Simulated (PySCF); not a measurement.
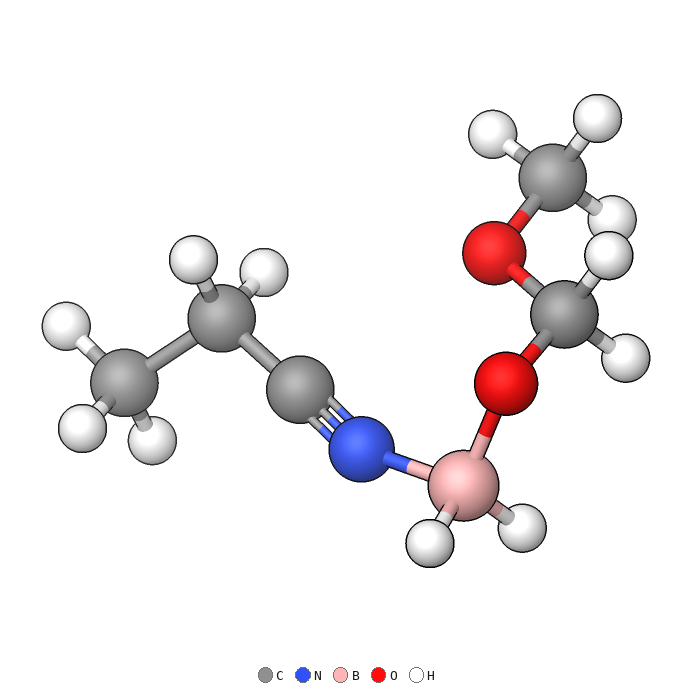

The geometry was computed by an optimisation with GFN2-xTB. No frequency run is at hand to confirm it as a minimum. Properties computed with PBE0/pcSseg-1, gas phase (PySCF 2.14.0).

Predict the main results.

The species is C₅H₁₂BNO₂ (`CCC#[N+][BH2-]OCOC`).
- dipole moment: 7.10 D
- HOMO energy (Kohn–Sham orbital): −6.93 eV
- LUMO energy (Kohn–Sham orbital): −0.61 eV
- HOMO–LUMO gap: 6.31 eV

The geometry is semi-empirical. Around B such bond lengths and angles can be off by a tenth of an ångström or more and by several degrees, and values that hang on the shape move with them.

Time and hardware: the PBE0/pcSseg-1 NMR shielding run behind this (21 atoms in its input) took 82 s (wall time) on one thread of Arm Neoverse N1, with a peak memory of 1 GiB. The host was shared with other jobs, which can slow a run.
